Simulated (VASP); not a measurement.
**Run report: InAs, phonon calculation (part 1 of 2)**

InAs (F-43m, 2 atoms in the cell), computed with Kohn-Sham DFT of a periodic cell, LDA, VASP PAW LDA potentials, recommended, no spin polarisation (VASP 6.6.1).

The structure was built on a prototype by a generator; it need not be a known phase.

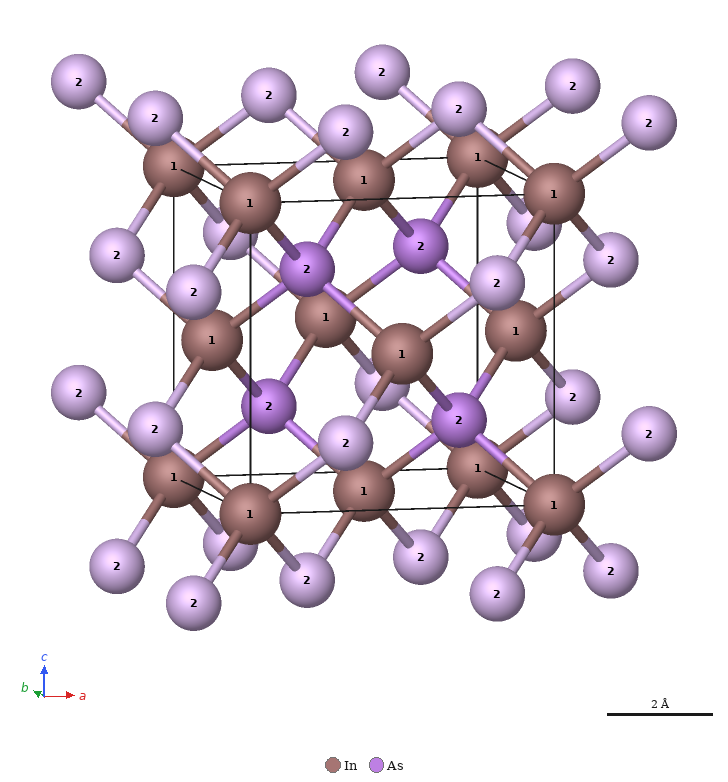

Figure 1. The structure as given in the input (ball-and-stick view of the cell 4 times as large as that of the calculation, set on its symmetry axes, seen slightly off an axis; neighbours outside the cell are drawn fainter; atoms are numbered from 1 in the order of the input).

**INCAR**
```
SYSTEM = InAs
PREC = Accurate ; ENCUT = 520
EDIFF = 1E-8 ; ISMEAR = 0
SIGMA = 0.02 ; LREAL = .FALSE.
LASPH = .TRUE. ; NELM = 80
ALGO = Fast ; ISIF = 2
LWAVE = .FALSE. ; LCHARG = .FALSE.
IBRION = 8 ; NSW = 1
```

**KPOINTS**
```
regular mesh
0
G
  12 12 12
  0 0 0
```

**POSCAR**
```
InAs
1.0
    0.0000000000      2.9880625493      2.9880625493
    2.9880625493      0.0000000000      2.9880625493
    2.9880625493      2.9880625493      0.0000000000
In As
1 1
Direct
    0.0000000000      0.0000000000      0.0000000000
    0.2500000000      0.2500000000      0.2500000000
```

Hardware: 1 thread of Intel Xeon (Emerald Rapids), 192 GiB of memory available, shared host.

Run as:
```bash
cat potpaw_LDA.64/In_d/POTCAR potpaw_LDA.64/As/POTCAR > POTCAR
mpirun -np 1 vasp_std > vasp.out
```

**OSZICAR**
```
N       E                     dE             d eps       ncg     rms          rms(c)
DAV:   1     0.113815679939E+03    0.11382E+03   -0.85468E+03  1877   0.153E+03
DAV:   2    -0.721238136060E+00   -0.11454E+03   -0.11113E+03  1947   0.330E+02
DAV:   3    -0.912061571506E+01   -0.83994E+01   -0.82152E+01  2472   0.928E+01
DAV:   4    -0.933983077848E+01   -0.21922E+00   -0.21910E+00  2095   0.168E+01
DAV:   5    -0.934990754108E+01   -0.10077E-01   -0.10076E-01  2746   0.324E+00    0.497E+00
RMM:   6    -0.906557087561E+01    0.28434E+00   -0.34779E-01  1883   0.629E+00    0.267E+00
RMM:   7    -0.902607099113E+01    0.39500E-01   -0.21252E-01  1874   0.281E+00    0.773E-01
RMM:   8    -0.902097354097E+01    0.50975E-02   -0.20501E-02  2018   0.253E+00    0.178E-01
RMM:   9    -0.902127682249E+01   -0.30328E-03   -0.79635E-03  2085   0.948E-01    0.142E-01
RMM:  10    -0.902144601777E+01   -0.16920E-03   -0.21907E-03  2441   0.567E-01    0.117E-01
RMM:  11    -0.902147887034E+01   -0.32853E-04   -0.34786E-04  2319   0.173E-01    0.119E-01
RMM:  12    -0.902148328660E+01   -0.44163E-05   -0.48512E-05  2602   0.649E-02    0.143E-01
RMM:  13    -0.902149607106E+01   -0.12784E-04   -0.50420E-05  1905   0.839E-02    0.598E-02
RMM:  14    -0.902148469102E+01    0.11380E-04   -0.13705E-05  1955   0.592E-02    0.256E-02
RMM:  15    -0.902148478791E+01   -0.96895E-07   -0.63708E-06  2082   0.196E-02    0.307E-02
RMM:  16    -0.902148489233E+01   -0.10442E-06   -0.16317E-06  2603   0.114E-02    0.278E-02
RMM:  17    -0.902148498489E+01   -0.92562E-07   -0.43451E-07  2241   0.448E-03    0.275E-02
RMM:  18    -0.902148485423E+01    0.13067E-06   -0.19791E-07  1913   0.597E-03    0.184E-02
RMM:  19    -0.902148483418E+01    0.20046E-07   -0.63430E-08  1765   0.243E-03    0.130E-02
RMM:  20    -0.902148482720E+01    0.69758E-08   -0.15766E-08  1291   0.135E-03
   1 F= -.90214848E+01 E0= -.90214759E+01  d E =-.178544E-04
 Linear response reoptimize wavefunctions
DAV:   1    -0.902148481560E+01    0.11600E-07   -0.40752E-08  2047   0.184E-03
DAV:   2    -0.902148481578E+01   -0.17144E-09   -0.19971E-09  1844   0.370E-04
DAV:   3    -0.902148481579E+01   -0.15007E-10   -0.71400E-11  1556   0.979E-05
 Linear response DOF=           2
 Linear response progress:
  Degree of freedom:   1/  2
       N       E                     dE             d eps       ncg     rms          rms(c)
RMM:   1    -0.235207360093E+00   -0.23521E+00   -0.79351E-02 10220   0.576E+00
RMM:   2    -0.237708113935E+00   -0.25008E-02   -0.14661E-02 12050   0.124E+00    0.808E-02
RMM:   3    -0.237729565690E+00   -0.21452E-04   -0.16861E-03 13244   0.384E-01    0.405E-02
RMM:   4    -0.237565283911E+00    0.16428E-03   -0.12892E-04 13171   0.125E-01    0.217E-02
RMM:   5    -0.237529694576E+00    0.35589E-04   -0.14034E-05 13775   0.475E-02    0.780E-03
RMM:   6    -0.237527347781E+00    0.23468E-05    0.25031E-05 13930   0.171E-02    0.196E-03
RMM:   7    -0.237537951457E+00   -0.10604E-04    0.13334E-05 13869   0.503E-03    0.737E-04
RMM:   8    -0.237537448248E+00    0.50321E-06    0.10727E-05 13874   0.218E-03    0.325E-04
RMM:   9    -0.237537155298E+00    0.29295E-06    0.34594E-06 14208   0.102E-03    0.119E-04
RMM:  10    -0.237536854762E+00    0.30054E-06    0.27796E-06 14283   0.451E-04    0.373E-05
RMM:  11    -0.237537173735E+00   -0.31897E-06    0.11763E-06 14044   0.246E-04    0.343E-05
RMM:  12    -0.237537234024E+00   -0.60290E-07    0.82498E-07 15279   0.140E-04    0.811E-05
RMM:  13    -0.237537274652E+00   -0.40627E-07    0.43511E-07 14202   0.881E-05    0.306E-05
RMM:  14    -0.237537288495E+00   -0.13843E-07    0.30159E-07 13832   0.605E-05    0.287E-05
RMM:  15    -0.237537302436E+00   -0.13942E-07    0.15454E-07 11774   0.462E-05    0.312E-05
RMM:  16    -0.237537290424E+00    0.12013E-07    0.10044E-07 13846   0.390E-05    0.136E-05
RMM:  17    -0.237537281301E+00    0.91225E-08    0.63353E-08 14185   0.344E-05    0.425E-06
 Linear response progress:
  Degree of freedom:   2/  2
       N       E                     dE             d eps       ncg     rms          rms(c)
RMM:   1    -0.475836100822E-01   -0.47584E-01    0.64131E-02 14665   0.186E+00
RMM:   2    -0.452074737859E-01    0.23761E-02    0.19671E-03 10995   0.711E-01    0.113E-01
RMM:   3    -0.460045667599E-01   -0.79709E-03   -0.22662E-03 12968   0.302E-01    0.477E-02
RMM:   4    -0.461880283246E-01   -0.18346E-03   -0.17189E-04 13087   0.103E-01    0.120E-02
RMM:   5    -0.462267738893E-01   -0.38746E-04   -0.21126E-05 13935   0.394E-02    0.508E-03
RMM:   6    -0.462088347858E-01    0.17939E-04   -0.21069E-06 13297   0.106E-02    0.145E-03
RMM:   7    -0.462073094367E-01    0.15253E-05   -0.37162E-07 14325   0.339E-03    0.100E-03
RMM:   8    -0.462078701326E-01   -0.56070E-06    0.58024E-09 13397   0.138E-03    0.610E-04
RMM:   9    -0.462084513904E-01   -0.58126E-06   -0.17621E-08 13533   0.524E-04    0.866E-05
RMM:  10    -0.462084715581E-01   -0.20168E-07    0.98464E-08 14365   0.215E-04    0.879E-05
RMM:  11    -0.462084673181E-01    0.42400E-08   -0.63136E-08 15092   0.864E-05    0.269E-05
 Linear response finished
```

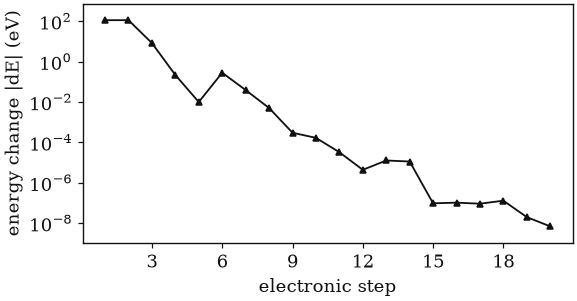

Figure 2. Convergence of the self-consistent field: energy change |dE| against the electronic step. It takes 20 electronic steps. The density is held fixed in the first few steps, and dE rises again when its update begins.

**Parts of OUTCAR**
```
SYSTEM = InAs
   PREC = Accurate
   ENCUT = 520
   EDIFF = 1E-8
   ISMEAR = 0
   LREAL = .FALSE.
   LASPH = .TRUE.
   NELM = 80
   ISIF = 2
   IBRION = 8
   NSW = 1

 ion  position               nearest neighbor table
   1  0.000  0.000  0.000-   2 2.59   2 2.59   2 2.59   2 2.59
   2  0.250  0.250  0.250-   1 2.59   1 2.59   1 2.59   1 2.59

  LATTYP: Found a face centered cubic cell.
 ALAT       =     5.9761250986

  Lattice vectors:

 A1 = (   0.0000000000,   2.9880625493,   2.9880625493)
 A2 = (   2.9880625493,   0.0000000000,   2.9880625493)
 A3 = (   2.9880625493,   2.9880625493,   0.0000000000)

Analysis of symmetry for initial positions (statically):
=====================================================================
 Subroutine PRICEL returns:
 Original cell was already a primitive cell.

 Routine SETGRP: Setting up the symmetry group for a
 face centered cubic supercell.

 Subroutine GETGRP returns: Found 24 space group operations
 (whereof 24 operations were pure point group operations)
 out of a pool of 48 trial point group operations.

The static configuration has the point symmetry T_d .

Analysis of symmetry for dynamics (positions and initial velocities):
=====================================================================
 Subroutine PRICEL returns:
 Original cell was already a primitive cell.

 Routine SETGRP: Setting up the symmetry group for a
 face centered cubic supercell.

 Subroutine GETGRP returns: Found 24 space group operations
 (whereof 24 operations were pure point group operations)
 out of a pool of 48 trial point group operations.

The dynamic configuration has the point symmetry T_d .

 Subroutine INISYM returns: Found 24 space group operations
 (whereof 24 operations are pure point group operations),
 and found     1 'primitive' translations

----------------------------------------------------------------------------------------

                                     Primitive cell

  volume of cell :      53.3579

  direct lattice vectors                    reciprocal lattice vectors
     0.000000000  2.988062549  2.988062549    -0.167332508  0.167332508  0.167332508
     2.988062549  0.000000000  2.988062549     0.167332508 -0.167332508  0.167332508
     2.988062549  2.988062549  0.000000000     0.167332508  0.167332508 -0.167332508

  length of vectors
     4.225758582  4.225758582  4.225758582     0.289828405  0.289828405  0.289828405

  position of ions in fractional coordinates (direct lattice)
     0.000000000  0.000000000  0.000000000
     0.250000000  0.250000000  0.250000000

  ion indices of the primitive-cell ions
   primitive index   ion index
                 1           1
                 2           2

----------------------------------------------------------------------------------------

 KPOINTS: regular mesh

Automatic generation of k-mesh.
 Grid dimensions read from file:
 generate k-points for:   12   12   12

 Generating k-lattice:

  Cartesian coordinates                     Fractional coordinates (reciprocal lattice)
    -0.013944376  0.013944376  0.013944376     0.083333333  0.000000000  0.000000000
     0.013944376 -0.013944376  0.013944376     0.000000000  0.083333333  0.000000000
     0.013944376  0.013944376 -0.013944376     0.000000000  0.000000000  0.083333333

  Length of vectors
     0.024152367  0.024152367  0.024152367

  Shift w.r.t. Gamma in fractional coordinates (k-lattice)
     0.000000000  0.000000000  0.000000000

 Subroutine IBZKPT returns following result:
 ===========================================

 Found     72 irreducible k-points:

 Following reciprocal coordinates:
            Coordinates               Weight
  0.000000  0.000000  0.000000      1.000000
  0.083333  0.000000  0.000000      8.000000
  0.166667  0.000000  0.000000      8.000000
  0.250000  0.000000  0.000000      8.000000
  0.333333  0.000000  0.000000      8.000000
  0.416667  0.000000  0.000000      8.000000
  0.500000  0.000000  0.000000      4.000000
  0.083333  0.083333  0.000000      6.000000
  0.166667  0.083333  0.000000     24.000000
  0.250000  0.083333  0.000000     24.000000
  0.333333  0.083333  0.000000     24.000000
  0.416667  0.083333  0.000000     24.000000
  0.500000  0.083333  0.000000     24.000000
 -0.416667  0.083333  0.000000     24.000000
 -0.333333  0.083333  0.000000     24.000000
 -0.250000  0.083333  0.000000     24.000000
 -0.166667  0.083333  0.000000     24.000000
 -0.083333  0.083333  0.000000     12.000000
  0.166667  0.166667  0.000000      6.000000
  0.250000  0.166667  0.000000     24.000000
  0.333333  0.166667  0.000000     24.000000
  0.416667  0.166667  0.000000     24.000000
  0.500000  0.166667  0.000000     24.000000
 -0.416667  0.166667  0.000000     24.000000
 [... further k-points ...]
```

Run time: the LDA phonon run behind this took 4.3 min (wall time) on one MPI rank of Intel Xeon Platinum 8559C (Emerald Rapids). The machine was shared with other jobs, which can slow a run.
